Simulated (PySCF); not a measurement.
Run report: C5H3FN2, spin–spin coupling calculation

- system: C5H3FN2, SMILES C=CC(F)(C#N)C#N
- method: PBE0/IGLO-II indirect spin-spin coupling, non-relativistic, IEF-PCM dimethylsulfoxide (PySCF 2.14.0)

The geometry comes from this level: GFN2-xTB. It belongs to a series of runs on one base structure; here: solvent dimethylsulfoxide; PBE0/IGLO-II; damp 0.2. Figures and captions count atoms from 1; the log counts them from 0 in places.

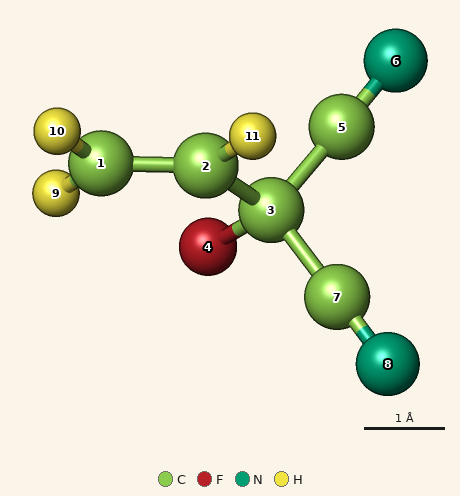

*The input geometry (ball-and-stick view, seen at a tilt; atoms are numbered from 1 in the order of the input).*

Bond lengths as drawn: C–C 1.32 to 1.52 Å, C–F 1.38 Å, C–H 1.08 Å and C–N 1.14 Å.

Input file
```
{"job": {"kind": "j", "xc": "PBE0", "basis": "IGLO-II", "solvent": "dimethylsulfoxide", "scf": {"damp": 0.2}}, "charge": 0, "multiplicity": 1}
C     -1.756580    -0.597648    -0.165813
C     -0.547057    -0.500698     0.347960
C      0.528265     0.398662    -0.233466
F      0.074187     1.081443    -1.345388
C      0.952065     1.357883     0.788419
N      1.265165     2.091541     1.603228
C      1.686849    -0.417600    -0.601410
N      2.576455    -1.076012    -0.875842
H     -2.053266    -0.037696    -1.037219
H     -2.494362    -1.245496     0.273100
H     -0.226298    -1.051708     1.220466
```

The first line tells a small driver script what to run in PySCF; the rest is the geometry in Å.

Launch command:
```bash
OMP_NUM_THREADS=1 python <driver script> task.json out
```

Log
```
damping 0.20 in the first 6 cycles
final grid: 105744 points
cycle   1  E = -401.1100761917  dE =  1.290e+00  |g| = 8.199e-01  |ddm| = 2.914e+00
cycle   2  E = -400.9336945554  dE =  1.764e-01  |g| = 1.250e+00  |ddm| = 1.114e+00
cycle   3  E = -400.4993432506  dE =  4.344e-01  |g| = 1.897e+00  |ddm| = 1.560e+00
cycle   4  E = -399.3025663597  dE =  1.197e+00  |g| = 2.954e+00  |ddm| = 2.771e+00
cycle   5  E = -397.7776157573  dE =  1.525e+00  |g| = 3.989e+00  |ddm| = 3.713e+00
cycle   6  E = -380.9654689349  dE =  1.681e+01  |g| = 8.674e+00  |ddm| = 9.424e+00
cycle   7  E = -369.0919563253  dE =  1.187e+01  |g| = 9.870e+00  |ddm| = 2.248e+01
cycle   8  E = -400.6149890912  dE = -3.152e+01  |g| = 1.675e+00  |ddm| = 2.050e+01
cycle   9  E = -400.7503016301  dE = -1.353e-01  |g| = 1.456e+00  |ddm| = 1.989e+00
cycle  10  E = -401.2254242501  dE = -4.751e-01  |g| = 3.061e-01  |ddm| = 9.510e-01
cycle  11  E = -401.2461748968  dE = -2.075e-02  |g| = 1.066e-01  |ddm| = 2.515e-01
cycle  12  E = -401.2483948353  dE = -2.220e-03  |g| = 4.426e-02  |ddm| = 7.970e-02
cycle  13  E = -401.2487170606  dE = -3.222e-04  |g| = 1.523e-02  |ddm| = 2.693e-02
cycle  14  E = -401.2487548751  dE = -3.781e-05  |g| = 1.965e-03  |ddm| = 9.939e-03
cycle  15  E = -401.2487555693  dE = -6.942e-07  |g| = 5.945e-04  |ddm| = 1.405e-03
cycle  16  E = -401.2487556423  dE = -7.297e-08  |g| = 2.422e-04  |ddm| = 5.329e-04
cycle  17  E = -401.2487556502  dE = -7.926e-09  |g| = 1.463e-04  |ddm| = 1.898e-04
cycle  18  E = -401.2487556544  dE = -4.220e-09  |g| = 3.254e-05  |ddm| = 8.234e-05
cycle  19  E = -401.2487556546  dE = -2.085e-10  |g| = 7.623e-06  |ddm| = 2.273e-05
converged SCF energy = -401.2487556546

Indirect spin-spin couplings (Hz)
  i      j    bonds     total        FC       PSO       DSO        SD
  0 C    1 C    1     76.587    85.490    -9.076     0.172         -
  0 C    2 C    2     -2.251    -1.996    -0.264     0.009         -
  0 C    3 F    3      9.107    10.767    -1.822     0.052     0.111
  0 C    4 C    3      3.043     2.992     0.083    -0.032         -
  0 C    6 C    3      3.040     2.989     0.083    -0.032         -
  0 C    8 H    1    149.455   149.035    -0.272     0.691         -
  0 C    9 H    1    157.216   156.868    -0.253     0.601         -
  0 C   10 H    2     -2.542    -0.955    -1.052    -0.534         -
  1 C    2 C    1     42.088    43.032    -1.276     0.332         -
  1 C    3 F    2     19.776    18.146     0.282     0.014     1.335
  1 C    4 C    2     -3.409    -3.402    -0.092     0.085         -
  1 C    5 N    3     -0.310    -0.366     0.043     0.023    -0.009
  1 C    6 C    2     -3.396    -3.388    -0.092     0.085         -
  1 C    7 N    3     -0.310    -0.367     0.042     0.023    -0.008
  1 C    8 H    2     -6.993    -5.239    -1.323    -0.431         -
  1 C    9 H    2      1.489     3.199    -1.247    -0.463         -
  1 C   10 H    1    165.114   164.454    -0.303     0.963         -
  2 C    3 F    1   -273.630  -310.466    17.038     1.089    18.710
  2 C    4 C    1     83.094    84.112    -1.386     0.368         -
  2 C    5 N    2      2.397     2.550    -0.019     0.048    -0.181
  2 C    6 C    1     83.126    84.144    -1.386     0.368         -
  2 C    7 N    2      2.399     2.551    -0.019     0.048    -0.181
  2 C    8 H    3      8.737     8.768    -0.126     0.094         -
  2 C    9 H    3     12.565    12.612     0.320    -0.367         -
  2 C   10 H    2     13.393    13.373    -0.065     0.085         -
  3 F    4 C    2     32.698    34.590    -1.910     0.150    -0.133
  3 F    5 N    3      0.827    -1.300     1.380     0.138     0.608
  3 F    6 C    2     32.669    34.561    -1.912     0.150    -0.130
  3 F    7 N    3      0.829    -1.297     1.378     0.138     0.609
  3 F    8 H    4      1.915     2.551    -2.202     1.406     0.159
  3 F    9 H    4      4.324     4.739     1.111    -1.358    -0.168
  3 F   10 H    3     16.199    17.766     0.610    -1.986    -0.191
  4 C    5 N    1    -16.905    -9.604    -0.837    -0.014    -6.449
  4 C    6 C    2     -3.055    -3.106    -0.057     0.109         -
  4 C    7 N    3     -0.643    -0.610    -0.032     0.020    -0.022
  4 C    8 H    4     -2.277    -2.293     0.137    -0.121         -
  4 C    9 H    4     -2.452    -2.457     0.228    -0.223         -
  4 C   10 H    3      1.864     1.786    -0.123     0.201         -
  5 N    6 C    3     -0.642    -0.609    -0.032     0.020    -0.021
  5 N    7 N    4      0.159     0.000     0.104    -0.012     0.067
  6 C    7 N    1    -16.898    -9.598    -0.837    -0.014    -6.449
  6 C    8 H    4     -2.274    -2.290     0.137    -0.121         -
  6 C    9 H    4     -2.448    -2.453     0.228    -0.223         -
  6 C   10 H    3      1.865     1.787    -0.123     0.201         -
  8 H    9 H    2     -6.162    -6.149     3.387    -3.400         -
  8 H   10 H    3     15.566    16.133     2.583    -3.151         -
  9 H   10 H    3     11.170    11.578     0.237    -0.645         -
```

Summary

| quantity | value |
| --- | --- |
| outcome | converged |
| total energy | −401.248756 hartree |
| HOMO | −8.63 eV |
| LUMO | −1.54 eV |
| dipole moment | 4.72 D |
| hardware | 1 CPU thread, shared host |
| wall time | 40 s |
| peak memory | 0.92 GiB |

Remarks

Settings chosen away from the usual ones: solvent dimethylsulfoxide; PBE0/IGLO-II; damp 0.2.

Hardware used: one thread of Arm Neoverse V2. The machine was shared with other jobs.
